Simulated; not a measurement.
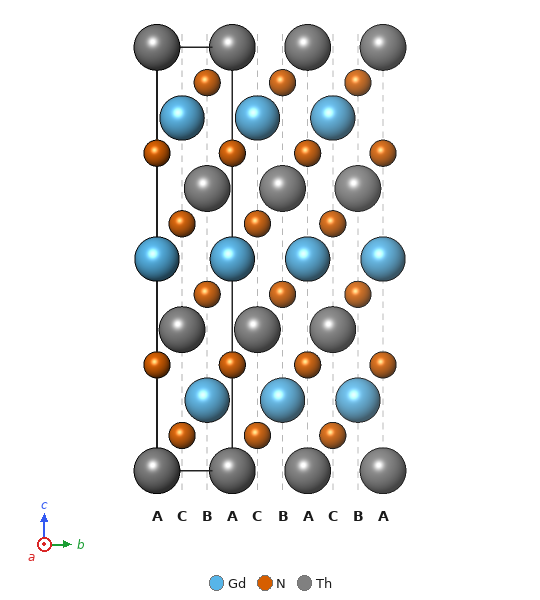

The picture looks along a close-packed row of the hexagonal mesh; c points upwards. The dashed lines mark the three columns A (0, 0), B (1/3, 2/3) and C (2/3, 1/3). The sequence starts with the first layer at or above the cell's origin.

GdThN₂ (space group R-3m, No. 166). Coordinates: coordinates from a relaxation at fixed volume with DFT PBEsol, scalar-relativistic, plane waves, PAW.

**Read off the stacking sequence over one period.**

Th(A) – N(C) – Gd(B) – N(A) – Th(C) – N(B) – Gd(A) – N(C) – Th(B) – N(A) – Gd(C) – N(B) (twelve layers in 17.38 Å).

**How are the N layers alone stacked?**

N layers alone: CABCAB, the cubic close-packed type.

**Which positions between or in the N layers do the other atoms fill?**

Gd: three octahedral sites; Th: three octahedral sites (per hexagonal cell).

A run of the PBEsol fixed-volume relaxation behind this (4 atoms in its input) took 35 s (wall time) on 4 threads (processor not recorded). The program was a development build.
